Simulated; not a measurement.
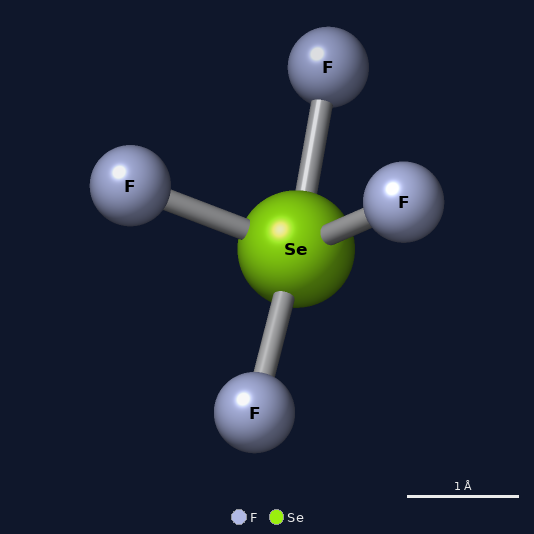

Starting geometry of the run.

The calculation was set up as follows.

```yaml
crystal:
  periodic: [false, false, false]
  atoms:
    - {symbol: F, position_ang: [0.360771, -0.798363, 1.121181]}
    - {symbol: Se, position_ang: [0.268407, -0.096962, -0.414522]}
    - {symbol: F, position_ang: [-0.976508, 1.020805, -0.170263]}
    - {symbol: F, position_ang: [-1.012103, -1.277702, -0.751791]}
    - {symbol: F, position_ang: [1.359423, 1.152233, 0.215395]}
basis:
  gaussian: {orbitals: def2-SVP}
hamiltonian: {xc: {name: BLYP}, dispersion: d3bj}
md: {timestep: 0.5 fs, n_steps: 50, ensemble: nvt_nose_hoover, temperature: 1500, initial_velocities: maxwell_boltzmann, seed: 445}
```

Command:

```sh
dft run in.yaml --threads 4 --pin off --events-out ev --progress --plain --max-ram 10444MiB
```

What the program printed (its end):

```
mean field -76199.08858612 eV, -2800.2648559427 hartree, gradient 2.2e-5 eV, S^2 0.000000; 1 other end points of the search recorded, 0 dependent functions left out
the calculation of the forces begins
reference -76199.08875909 eV, -2800.2648622991 hartree; 35, 35 occupied and 53, 53 virtual orbitals, 938 factors
md step    50: t =    25.00 fs  T =   753.1 K  F+E_penalty+E_count = -76199.24371446 eV  E_kin = 0.292044 eV  conserved = -76198.95627019 eV  (30 SCF iters)
Total energy: -76199.24388743 eV, -2800.2705631605 hartree
Atom 0 at     0.361976    -0.877634     1.276742 Å, force    -0.143428     1.027898    -1.924650 eV/Å
Atom 1 at     0.257443    -0.080557    -0.415014 Å, force    -1.497612     0.458336     2.025455 eV/Å
Atom 2 at    -1.170439     1.180323    -0.150585 Å, force     2.003971    -1.726939    -0.245632 eV/Å
Atom 3 at    -0.966640    -1.417236    -0.860160 Å, force     0.509127     0.790715     0.305555 eV/Å
Atom 4 at     1.552261     1.143329     0.150570 Å, force    -0.872058    -0.550010    -0.160728 eV/Å
Dipole moment:     0.236841    -0.072841    -0.368594 e Å
```

The run converged.

Run time: the run behind this (5 atoms in its input) took 17 s on 4 threads of Intel Xeon 6975P-C. The host was shared, so the time is rough. The program was a development build.
